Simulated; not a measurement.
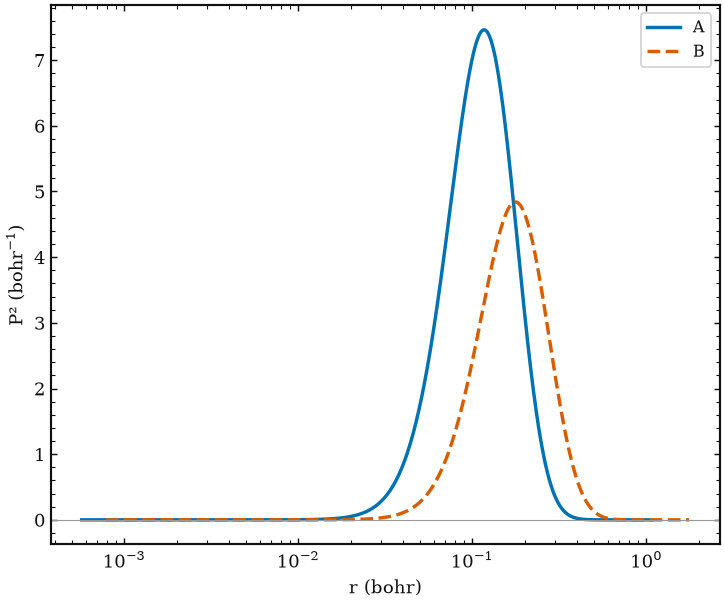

Two nuclei with the same 40 electrons, [Kr] 4d4 (4d3/2: 4), were computed: Gd²⁴⁺; Ra⁴⁸⁺. The calculation used the in-house radial solver at this level: Dirac Kohn-Sham, LDA (Slater exchange, Perdew-Wang correlation), spin-unpolarised, spherical densities, finite nucleus.

The plot shows P² of the 3d3/2 orbital in both runs (large components where relativistic).

Assign A and B.

A is Ra⁴⁸⁺ (⟨r⟩ = 0.141 bohr, eigenvalue −5527 eV); B is Gd²⁴⁺ (⟨r⟩ = 0.217 bohr, eigenvalue −1923 eV). The larger nuclear charge pulls the orbital in.

Time and hardware: two timed runs behind this took 0.08 s of wall time each, on one thread (processor not recorded).
